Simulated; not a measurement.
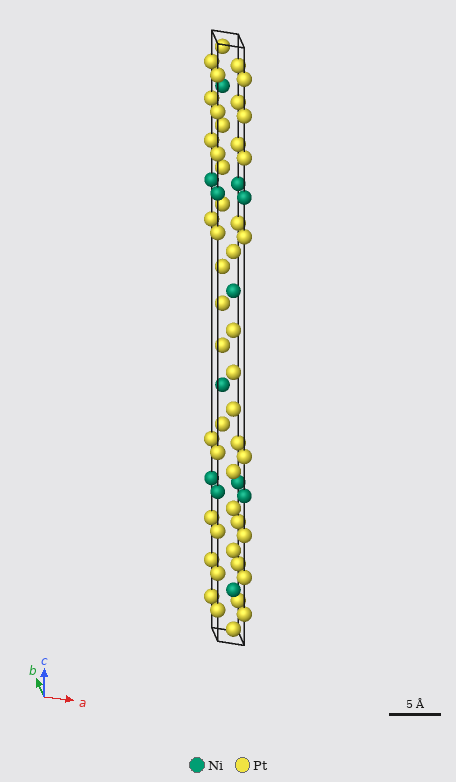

Fig. 1: The starting structure (spheres-only view of the cell 3 times as large as that of the calculation, set on its symmetry axes, seen at an oblique angle).

# Geometry relaxation, with input and output: NiPt$_{4}$

The run: geometry relaxation of NiPt$_{4}$ (10 atoms in the cell). Method and program: DFT PBE, scalar-relativistic, plane waves, PAW.

The structure was made by a generator, so it may or may not be a known phase.

### The input
```yaml
crystal:
  lattice:
    - [1.3738925226, 0.7932172177, 22.7317867606]
    - [-1.3738925226, 0.7932172177, 22.7317867606]
    - [0.0, -1.5864344355, 22.7317867606]
  atoms:
    - { symbol: Ni, position: [0.2502512274, 0.2502512274, 0.2502512274], spin: 0.97 }
    - { symbol: Ni, position: [0.7497487726, 0.7497487726, 0.7497487726], spin: 0.97 }
    - { symbol: Pt, position: [0.1138297443, 0.1138297443, 0.1138297443], spin: 0.21 }
    - { symbol: Pt, position: [0.0522776545, 0.0522776545, 0.0522776545], spin: 0.21 }
    - { symbol: Pt, position: [0.8861702557, 0.8861702557, 0.8861702557], spin: 0.21 }
    - { symbol: Pt, position: [0.9477223455, 0.9477223455, 0.9477223455], spin: 0.21 }
    - { symbol: Pt, position: [0.1841940299, 0.1841940299, 0.1841940299] }
    - { symbol: Pt, position: [0.3160724512, 0.3160724512, 0.3160724512] }
    - { symbol: Pt, position: [0.8158059701, 0.8158059701, 0.8158059701] }
    - { symbol: Pt, position: [0.6839275488, 0.6839275488, 0.6839275488] }
basis:
  ecutwfc: 420
kpoints:
  mp_grid: { grid: [18, 18, 18] }
hamiltonian:
  xc: pbe
scf:
  occupations: { method: gaussian, width: 0.1 }
output:
  forces: true
  stress: true
  eigenvalues: true
  populations: true
magnetization:
  spin_polarized: true
relax:
  adjacent_minimum: "off"
  f_tol: 0.01
  max_steps: 80
  cell: { stress_tol: 0.05 }
```

Hardware: 4 threads of Intel Xeon (Granite Rapids), 192 GiB of memory available, shared host.

Launched with:
```bash
dft run input.yaml --threads 4 --pin off --max-ram 8192MiB --backend cpu --events-out ev --progress --plain --runs-dir out
```

### The program's output
```
basis.fft_grid_basis auto: the FFT boxes are laid along the combinations [[1, 0, -1], [0, 1, -1], [0, 0, 1]] of the cell's own vectors, 2.748, 2.748 and 22.787 Å long. The dense box has 20×20×160 points. Along the cell's own vectors, as sized, it would have 160×160×160, 64.00 times as many. Of the 12 symmetry operations that the crystal satisfies within crystal.symmetry.tolerance (time reversal apart; of a slab, those that keep its plane) the dense box along the cell's own vectors carries 12, and the one as laid loses 8 of those. basis.fft_grid_basis: typed keeps the cell's own vectors: state it where this run's energies or levels are differenced outside the engine with another run's, or held beside a run that keeps those vectors.
Engine: dft, x86_64-unknown-linux-gnu
Pseudopotentials: kind: paw
Pseudopotential: Ni, paw, valence charge 18, recommended cutoff 420 eV (normal), Ni.paw
Pseudopotential: Pt, paw, valence charge 18, recommended cutoff 420 eV (normal), Pt.paw
Functional definition: PBE
  parameter kappa = 0.804
  parameter beta = 0.06672455060314922
  exchange = pbe_x(kappa = kappa, mu = beta*pi^2/3)
  correlation = pbe_c(beta = beta)
Error: memory limit exceeded: the `scf loop` phase needs 8.78 GiB against the run's memory maximum of 8.00 GiB; largest carriers: wavefunctions 5.53 GiB, open shells' solve in a pass 1.10 GiB, open shells' way back 0.89 GiB, non-local projections 0.51 GiB, unmodelled-tail allowance 0.36 GiB; non-local projections is the array of inner products of the pseudopotential's projectors with the orbitals, which an SCF loop keeps beside the orbitals for the next solve to start from, for a minimisation of the free energy, a PAW set's density build and a projected closing non-local energy to read, projectors by bands for every k-point of every spin channel, and up to twice that for orbitals of two components: no plan sheds it and a spill directory takes the orbitals, not it: fewer bands or k-points take less; wavefunction blocks cannot be spilled: the run varies the cell
with nothing else changed it takes a maximum of at least 8.78 GiB, with nothing to spare, and 9.66 GiB leaves up to a tenth: --max-ram 9.66GiB where that set the maximum, else more of the term that did, and with no share typed, where 9.66 GiB is over 0.88 of the host's memory or its container's limit, a share of 0.88 or more that holds the maximum too (--max-ram-frac F), where one does; The budget is ten elevenths of this run's memory maximum, which was set by `override`, `--max-ram`. Only more of that lifts it, as far as the next of its terms, where there is one: `probe`, the memory found free on the host or within its container's limit (plus what this process already holds); `hard-limit-fraction`, `--max-ram-frac`'s share of the host's memory or its container's limit, at most the whole. Or run on fewer --threads (every phase holds memory for each worker), or reduce the deck (k-points, bands, cutoff, basis.xc_grid; a resume cannot: its deck is fixed); --dry-run prints the memory plan (there is none under scf.eigensolver.kind: dense, nor of a phonons: deck that is refused for the q-mesh of its integrals; under relax.cell it leaves out what runs after the relaxation; the manual's page Python interface lists what else it leaves out, under The engine at run.memory_plan())
```

### What the run reported

```json
{"quantity": "outcome", "value": "refused by the program"}
{"quantity": "space group (tolerance 0.01 Å)", "value": "R-3m (166)"}
```

### Diagnosis

The program refused the input: “memory limit exceeded: the `scf loop` phase needs 8.78 GiB against the run's memory maximum of 8.00 GiB; largest carriers: wavefunctions 5.53 GiB, open shells' solve in a pass 1.10 GiB, open shells' way back 0.89 GiB, non-local projections 0.51 GiB, unmodelled-tail allowance 0.36 GiB …”

Timing: the PBE cell relaxation behind this (10 atoms in its input) lasted 8.3 s of wall time on 4 threads of Intel Xeon 6975P-C (Granite Rapids). The machine was shared with other jobs. The program was a development build.
